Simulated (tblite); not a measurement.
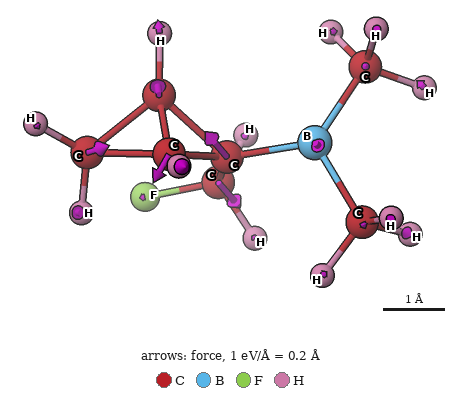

Starting geometry of C$_{7}$H$_{12}$BF with the computed forces as purple arrows. Style: ball-and-stick. Shown at a tilt.

These are results of GFN2-xTB geometry optimisation, gas phase in tblite, not measurements. 

Q: What follows when this structure is relaxed?

A: It isn't relaxed: the largest force vector, on a C atom, is 4.02 eV/Å. The final displacements have little in common with the starting forces (cosine between the two patterns 0.10). The atom that moves furthest after the best rigid fit is an H atom (2.96 Å). By element the largest moves are H 2.96 Å, F 1.75 Å, C 1.01 Å, B 0.28 Å. Near-neighbour distances that change, for instance: C–C 1.372 → 1.477 Å, C–C 1.436 → 1.522 Å, C–C 1.565 → 1.496 Å, C–H 1.019 → 1.070 Å. Among the angles between lasting bonds that change: C–C–H 102.6° → 121.4°, C–C–C 133.4° → 119.6°, C–C–C 106.0° → 119.7°. Among other motions, torsion angles change about B–C by about 65°. Over 272 geometry steps the energy falls by 199.8 kJ/mol.

The GFN2-xTB geometry optimisation behind this (21 atoms in its input) took 3.4 s on one thread of Arm Neoverse N1, with a peak memory of 0.18 GiB. The host was shared with other jobs.
